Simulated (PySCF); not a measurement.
C₆H₈O₂S: excited-state calculation

System: C₆H₈O₂S.
Method: TDDFT B97-D/6-31++G**, vertical, gas phase, core orbitals frozen in the response (PySCF 2.14.0).

The geometry comes from this level: GFN2-xTB. It belongs to a series of runs on one base structure; here: B97-D/6-31++G**; 1 states; aux def2-universal-jkfit; damp 0.1.

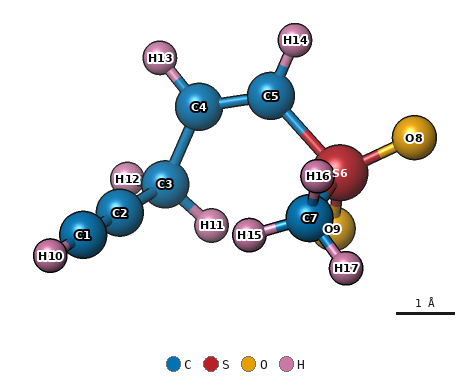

**Figure 1.** The structure as given in the input (ball-and-stick view, seen at a tilt; atoms are numbered from 1 in the order of the input). Bond lengths as drawn: C–C 1.20 to 1.50 Å, C–H 1.05 to 1.09 Å, C–S 1.80 to 1.82 Å and O–S 1.44 Å.

### Summary

```json
{"quantity": "outcome", "value": "converged"}
{"quantity": "total energy", "value": "−781.662034 hartree"}
{"quantity": "HOMO", "value": "−6.73 eV"}
{"quantity": "LUMO", "value": "−2.19 eV"}
{"quantity": "dipole moment", "value": "4.55 D"}
{"quantity": "mean polarisability", "value": "94.80 a.u."}
{"quantity": "lowest singlet excitation", "value": "4.64 eV"}
{"quantity": "hardware", "value": "1 CPU thread, shared host"}
{"quantity": "wall time", "value": "1.9 min"}
{"quantity": "peak memory", "value": "0.74 GiB"}
```

Settings chosen away from the usual ones: B97-D/6-31++G**; 1 states; aux def2-universal-jkfit; damp 0.1.

### The input
```
{"job": {"kind": "uv", "xc": "B97-D", "basis": "6-31++G**", "nstates": 1, "ntriplets": 5, "tda": false, "scf": {"aux": "def2-universal-jkfit", "damp": 0.1}}, "charge": 0, "multiplicity": 1}
C      2.230941     1.406300     1.508930
C      1.930718     0.648114     0.632714
C      1.539670    -0.285441    -0.408166
C      0.774663    -1.422993     0.197656
C     -0.541362    -1.518667     0.196080
S     -1.630062    -0.291651    -0.534374
C     -1.608186     1.062981     0.674552
O     -2.951760    -0.852372    -0.564039
O     -1.084666     0.193672    -1.776869
H      2.516059     2.084739     2.256505
H      0.921941     0.229432    -1.147216
H      2.442645    -0.664081    -0.894866
H      1.371066    -2.186236     0.685969
H     -1.087812    -2.333536     0.636482
H     -0.581195     1.365095     0.838732
H     -2.062858     0.696477     1.585390
H     -2.186801     1.880197     0.262285
```

The first line tells a small driver script what to run in PySCF; the rest is the geometry in Å.

Launch command:
```bash
OMP_NUM_THREADS=1 python <driver script> task.json out
```

### Log
```
damping 0.10 in the first 6 cycles
final grid: 144392 points
cycle   1  E = -781.3284700183  dE =  1.783e+00  |g| = 1.267e+00  |ddm| = 1.627e+01
cycle   2  E = -780.2020657351  dE =  1.126e+00  |g| = 2.655e+00  |ddm| = 3.821e+01
cycle   3  E = -778.4983125489  dE =  1.704e+00  |g| = 3.805e+00  |ddm| = 3.607e+01
cycle   4  E = -761.2649813230  dE =  1.723e+01  |g| = 7.047e+00  |ddm| = 8.840e+01
cycle   5  E = -680.5630381122  dE =  8.070e+01  |g| = 1.384e+01  |ddm| = 1.615e+03
cycle   6  E = -592.5375158823  dE =  8.803e+01  |g| = 1.775e+01  |ddm| = 1.142e+03
cycle   7  E = -483.4385009922  dE =  1.091e+02  |g| = 1.509e+01  |ddm| = 9.484e+02
cycle   8  E = -525.4492070238  dE = -4.201e+01  |g| = 1.943e+01  |ddm| = 1.046e+04
cycle   9  E = -727.9312785312  dE = -2.025e+02  |g| = 9.155e+00  |ddm| = 9.350e+03
cycle  10  E = -700.5448774570  dE =  2.739e+01  |g| = 1.212e+01  |ddm| = 7.190e+02
cycle  11  E = -771.2947583195  dE = -7.075e+01  |g| = 4.743e+00  |ddm| = 1.345e+03
cycle  12  E = -771.5458886385  dE = -2.511e-01  |g| = 5.085e+00  |ddm| = 4.576e+01
cycle  13  E = -771.9620303451  dE = -4.161e-01  |g| = 4.283e+00  |ddm| = 5.411e+01
cycle  14  E = -779.9270317745  dE = -7.965e+00  |g| = 2.453e+00  |ddm| = 2.437e+01
cycle  15  E = -781.4463446067  dE = -1.519e+00  |g| = 9.656e-01  |ddm| = 2.688e+01
cycle  16  E = -781.5105036897  dE = -6.416e-02  |g| = 7.923e-01  |ddm| = 7.067e+00
cycle  17  E = -781.6053353768  dE = -9.483e-02  |g| = 4.400e-01  |ddm| = 3.910e+00
cycle  18  E = -781.6406773582  dE = -3.534e-02  |g| = 2.841e-01  |ddm| = 3.228e+00
cycle  19  E = -781.6570139229  dE = -1.634e-02  |g| = 1.324e-01  |ddm| = 1.598e+00
cycle  20  E = -781.6611466016  dE = -4.133e-03  |g| = 6.312e-02  |ddm| = 1.188e+00
cycle  21  E = -781.6618210198  dE = -6.744e-04  |g| = 2.815e-02  |ddm| = 6.308e-01
cycle  22  E = -781.6619762150  dE = -1.552e-04  |g| = 1.436e-02  |ddm| = 1.995e-01
cycle  23  E = -781.6620322430  dE = -5.603e-05  |g| = 2.752e-03  |ddm| = 8.007e-02
cycle  24  E = -781.6620338308  dE = -1.588e-06  |g| = 1.200e-03  |ddm| = 3.868e-02
cycle  25  E = -781.6620339890  dE = -1.583e-07  |g| = 1.036e-03  |ddm| = 1.873e-02
cycle  26  E = -781.6620341651  dE = -1.761e-07  |g| = 4.151e-04  |ddm| = 4.465e-03
cycle  27  E = -781.6620342062  dE = -4.106e-08  |g| = 1.498e-04  |ddm| = 3.009e-03
cycle  28  E = -781.6620342094  dE = -3.199e-09  |g| = 1.062e-04  |ddm| = 8.431e-04
cycle  29  E = -781.6620342123  dE = -2.970e-09  |g| = 7.357e-06  |ddm| = 4.041e-04
cycle  30  E = -781.6620342123  dE =  1.205e-11  |g| = 9.067e-06  |ddm| = 1.511e-04
converged SCF energy = -781.6620342123

Static polarisability (au): isotropic 94.801, principal 76.501 91.481 116.421

Singlet excitations
state   eV       nm        f      main configurations
  1   4.6378    267.3   0.01752   H->L 0.89, H-1->L 0.10

Triplet excitations (Tamm-Dancoff, eV): 4.1730 4.5709 4.7778 4.8086 5.0574
```

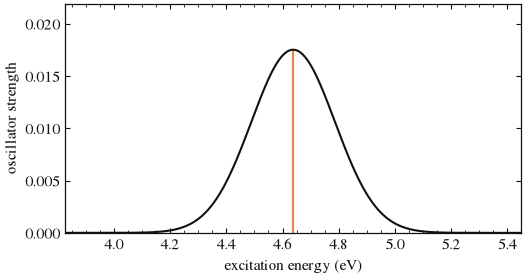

**Figure 2.** Computed excitations as sticks (degenerate states added up, dark ones marked on the axis), with a Gaussian envelope of 0.35 eV full width at half maximum, scaled to the tallest. Of the 1 states the lowest lies at 4.64 eV (f = 0.018); the strongest line is at 4.64 eV, or 267 nm (f = 0.018).

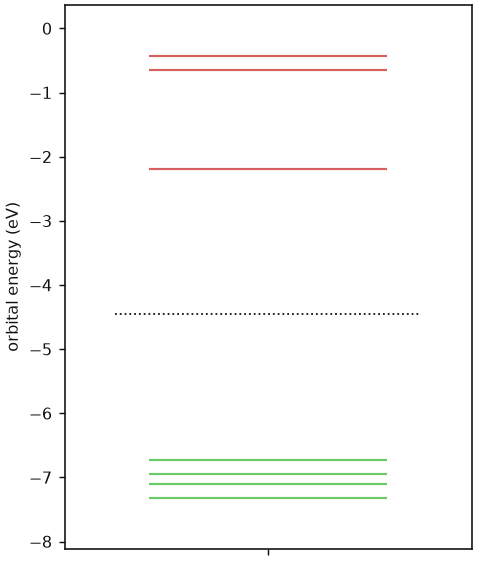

**Figure 3.** Orbital energies near the frontier; the dotted line parts filled from empty levels, and levels within 0.02 eV of each other stand side by side. Highest filled −6.73 eV, lowest empty −2.19 eV, 4.54 eV apart.

Hardware used: one thread of Intel Xeon at 2.6 GHz. The machine was shared with other jobs.
